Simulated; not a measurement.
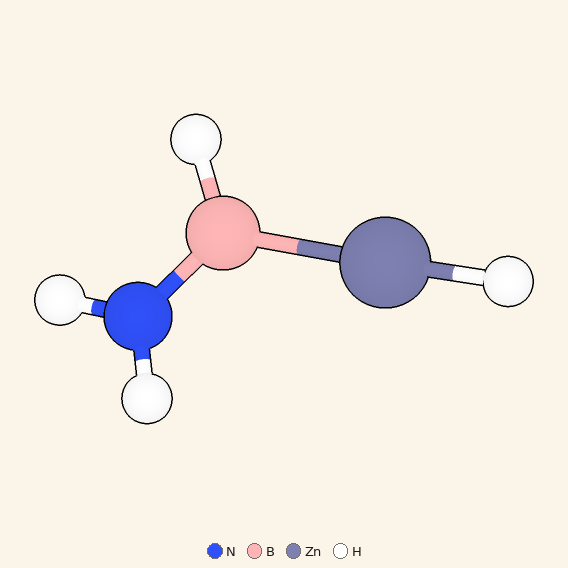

Source: calculation with the program.

A ball-and-stick model of a molecule.

Question: Count the atoms of each element.

Answer: BH4NZn, 7 atoms: 1 boron, 4 hydrogen, 1 nitrogen and 1 zinc.

Question: Name functional groups in it.

Answer: Among them: B–H bond.

Question: Give the symmetry (Schoenflies symbol).

Answer: Cs.

Question: Count the bonded pairs by element.

Answer: 2 N–H, 1 B–N, 1 B–Zn, 1 B–H, 1 Zn–H.

Question: Give a SMILES string for it.

Answer: N[BH][ZnH]

Timing: the PBE0-D4/def2-TZVP relaxation behind this (7 atoms in its input) took 33 s on 2 threads of Arm Neoverse V1. The host was shared, and the program was a development build.
